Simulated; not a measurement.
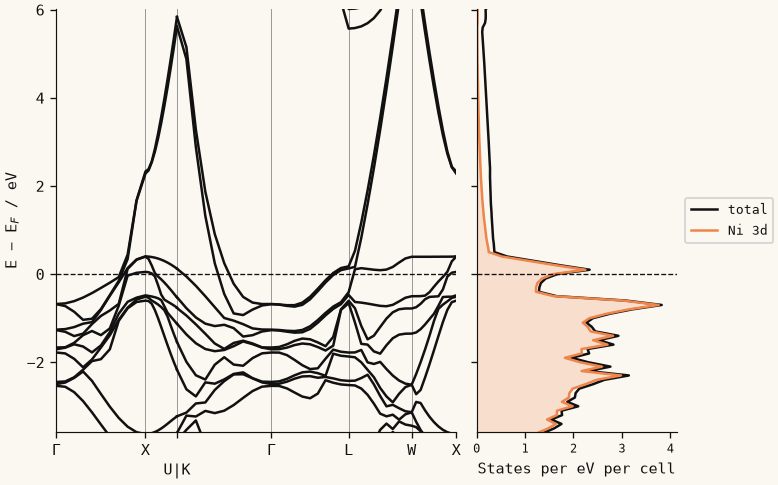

Band structure and density of states. Energies are counted from the Fermi level. The partial curves are projected on Löwdin-orthogonalised atomic shells; they sum to less than the total at higher energies, where shells without a projector contribute.

Which Bravais lattice do the labels of the path belong to?

Answer. A face-centred cubic lattice: the path Γ–X–U|K–Γ–L–W–X runs through the special points of its Brillouin zone.

System: Ni, space group Fm-3m (No. 225), 1 atom in the cell, fcc type.

```cif
data_structure
_symmetry_space_group_name_H-M 'P 1'
_symmetry_Int_Tables_number 1
_cell_length_a 2.4879
_cell_length_b 2.4879
_cell_length_c 2.4879
_cell_angle_alpha 60.000
_cell_angle_beta 60.000
_cell_angle_gamma 60.000
_cell_volume 10.89
loop_
_atom_site_label
_atom_site_type_symbol
_atom_site_fract_x
_atom_site_fract_y
_atom_site_fract_z
_atom_site_occupancy
Ni1 Ni 0.00000 0.00000 0.00000 1
```

Method: DFT PBE, spin-orbit coupling, plane waves, PAW, 20×20×20 k mesh, Gaussian smearing of 0.05 eV.

Does this material conduct, going by its bands?

Answer. A metal: bands cross the Fermi level along this path.

On which lines of the path do bands cross the Fermi level?

Answer. Bands cross the Fermi level on every line of the path.

The run is magnetic, with a net spin moment of 0.6 μB a cell, so time reversal doesn't pair the spinor levels.

A run of the PBE single point with spin-orbit coupling behind this took 1.7 min on 4 threads (processor not recorded). The program was a development build.
